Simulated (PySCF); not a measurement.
**CH₆FNSi: one change and its effect**

System: CH₆FNSi, SMILES CN[SiH2]F.
Method of run A: GIAO LDA/pcSseg-2 NMR shielding, non-relativistic, gas phase (PySCF 2.14.0).

The geometry comes from this level: PBE0-D3(BJ)/def2-SVP. Text and figures count atoms from 1; the logs count them from 0 in places.

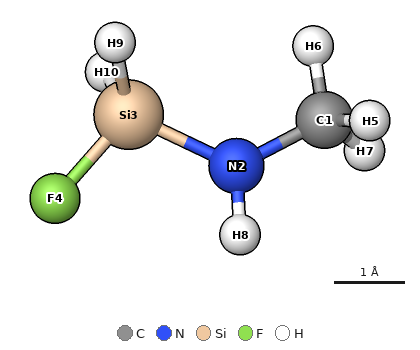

Figure 1. The input geometry (ball-and-stick view, seen at a tilt; atoms are numbered from 1 in the order of the input).

Input, run A:
```
{"job": {"kind": "nmr", "xc": "LDA", "basis": "pcSseg-2", "pop": false}, "charge": 0, "multiplicity": 1}
C     -1.599360    -0.296486     0.022860
N     -0.329084     0.265764    -0.359095
Si     1.202891    -0.169639     0.270288
F      2.275273     0.762191    -0.517744
H     -2.265729     0.436725     0.512895
H     -1.451549    -1.116250     0.744484
H     -2.147479    -0.729357    -0.833169
H     -0.366677     1.021249    -1.033026
H      1.356626     0.101315     1.731449
H      1.548986    -1.600361     0.017786
```

The first line tells a small driver script what to run in PySCF; the rest is the geometry in Å.

Hardware: 1 CPU thread, shared host.

Output (run A):
```
coarse grid: 8584 points
cycle   1  E = -483.2535446644  dE =  1.599e-01  |g| = 7.298e-01  |ddm| = 2.218e+00
cycle   2  E = -482.9400683394  dE =  3.135e-01  |g| = 1.512e+00  |ddm| = 1.357e+00
cycle   3  E = -483.3490005737  dE = -4.089e-01  |g| = 1.188e-01  |ddm| = 9.971e-01
cycle   4  E = -483.3510915620  dE = -2.091e-03  |g| = 5.852e-02  |ddm| = 9.451e-02
cycle   5  E = -483.3517439848  dE = -6.524e-04  |g| = 1.677e-02  |ddm| = 4.264e-02
cycle   6  E = -483.3517917869  dE = -4.780e-05  |g| = 8.608e-03  |ddm| = 1.427e-02
cycle   7  E = -483.3518052989  dE = -1.351e-05  |g| = 1.018e-03  |ddm| = 4.105e-03
cycle   8  E = -483.3518054868  dE = -1.879e-07  |g| = 3.166e-04  |ddm| = 7.803e-04
final grid: 77968 points
cycle   9  E = -483.3478369848  dE = -5.910e-05  |g| = 3.714e-03  |ddm| = 2.650e-02
cycle  10  E = -483.3478317115  dE =  5.273e-06  |g| = 5.943e-03  |ddm| = 5.558e-03
cycle  11  E = -483.3478396259  dE = -7.914e-06  |g| = 8.847e-04  |ddm| = 4.130e-03
cycle  12  E = -483.3478397518  dE = -1.259e-07  |g| = 3.536e-04  |ddm| = 6.795e-04
cycle  13  E = -483.3478397769  dE = -2.509e-08  |g| = 5.022e-05  |ddm| = 1.823e-04
cycle  14  E = -483.3478397773  dE = -3.671e-10  |g| = 2.481e-05  |ddm| = 4.492e-05
converged SCF energy = -483.3478397773

GIAO shielding tensors (ppm)
atom      isotropic    diamagn.    paramagn.     s11        s22        s33       span
  0 C      155.234     236.809     -81.575    124.875    154.012    186.816     61.941
  1 N      249.289     320.551     -71.261    192.467    262.943    292.459     99.993
  2 Si     312.865     876.560    -563.695    264.736    305.785    368.072    103.336
  3 F      363.011     466.344    -103.333    303.814    366.736    418.483    114.669
  4 H       28.006      27.534       0.472     22.605     26.292     35.121     12.516
  5 H       28.333      28.601      -0.269     24.660     26.366     33.973      9.313
  6 H       28.007      27.479       0.528     22.645     26.297     35.079     12.434
  7 H       30.942      32.340      -1.398     22.118     29.916     40.793     18.676
  8 H       24.840      27.819      -2.979     22.083     22.983     29.453      7.370
  9 H       24.878      27.812      -2.934     22.115     23.071     29.449      7.334
```

The input of run B differs as follows (lines with − go, lines with + come):
```diff
-"xc": "LDA"
+"xc": "HF"
```

Predict how the results change.

The total energies belong to different methods, so their difference says nothing on which is more stable or more accurate. The HOMO goes from −5.70 to −10.36 eV. The LUMO goes from −1.06 to 2.49 eV. The dipole moment goes from 2.14 to 2.22 D. Of all shieldings, the largest change is that of Si3, by +101.9 ppm. The method changes from LDA to HF. Exact exchange removes part of the self-interaction error of semilocal functionals, which pushes filled and empty levels apart. The SCF takes 10 iterations against 14.

Output (run B):
```
final grid: 77968 points
cycle   1  E = -484.2897587420  dE =  1.770e-01  |g| = 5.451e-01  |ddm| = 2.111e+00
cycle   2  E = -484.3446147189  dE = -5.486e-02  |g| = 3.105e-01  |ddm| = 4.190e-01
cycle   3  E = -484.3583562788  dE = -1.374e-02  |g| = 5.357e-02  |ddm| = 1.355e-01
cycle   4  E = -484.3591809629  dE = -8.247e-04  |g| = 1.048e-02  |ddm| = 5.687e-02
cycle   5  E = -484.3592128591  dE = -3.190e-05  |g| = 2.736e-03  |ddm| = 1.001e-02
cycle   6  E = -484.3592150735  dE = -2.214e-06  |g| = 7.684e-04  |ddm| = 2.821e-03
cycle   7  E = -484.3592153057  dE = -2.322e-07  |g| = 2.531e-04  |ddm| = 9.482e-04
cycle   8  E = -484.3592153319  dE = -2.618e-08  |g| = 6.927e-05  |ddm| = 3.333e-04
cycle   9  E = -484.3592153345  dE = -2.600e-09  |g| = 2.230e-05  |ddm| = 1.136e-04
cycle  10  E = -484.3592153347  dE = -2.365e-10  |g| = 4.832e-06  |ddm| = 3.384e-05
converged SCF energy = -484.3592153347

GIAO shielding tensors (ppm)
atom      isotropic    diamagn.    paramagn.     s11        s22        s33       span
  0 C      166.330     231.232     -64.902    144.648    163.686    190.657     46.009
  1 N      264.861     322.407     -57.547    221.521    273.023    300.039     78.518
  2 Si     414.746     871.889    -457.143    383.387    416.136    444.715     61.328
  3 F      395.004     468.565     -73.561    352.936    405.770    426.307     73.371
  4 H       29.161      27.872       1.288     23.902     27.246     36.333     12.431
  5 H       29.469      29.078       0.391     25.352     27.687     35.368     10.015
  6 H       29.146      27.772       1.373     23.914     27.226     36.297     12.383
  7 H       31.525      32.959      -1.434     22.359     29.797     42.421     20.062
  8 H       27.015      28.900      -1.884     24.090     25.130     31.826      7.736
  9 H       27.022      28.875      -1.853     24.100     25.158     31.809      7.709
```

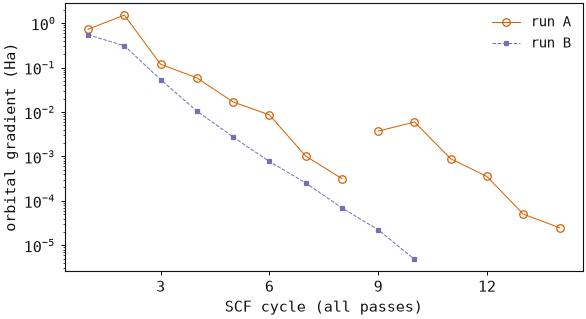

Figure 2. Convergence of the two runs: orbital gradient against the SCF cycle. A break in a curve parts two SCF passes (coarse and final grid). Run A takes 14 cycles in all, and run B takes 10.

The two runs side by side:

| quantity | run A | run B |
| --- | --- | --- |
| outcome | converged | converged |
| total energy (hartree) | −483.347840 | −484.359215 |
| HOMO (eV) | −5.70 | −10.36 |
| LUMO (eV) | −1.06 | 2.49 |
| dipole moment (D) | 2.14 | 2.22 |
| shielding of C1 (ppm) | 155.2 | 166.3 |
| shielding of N2 (ppm) | 249.3 | 264.9 |
| shielding of Si3 (ppm) | 312.9 | 414.7 |
| shielding of F4 (ppm) | 363.0 | 395.0 |
| shielding of H5 (ppm) | 28.0 | 29.2 |
| shielding of H9 (ppm) | 24.8 | 27.0 |
| shielding of H10 (ppm) | 24.9 | 27.0 |
| SCF iterations | 14 | 10 |
| basis functions | 235 | 235 |
| wall time (shared host) | 35 s | 21 s |
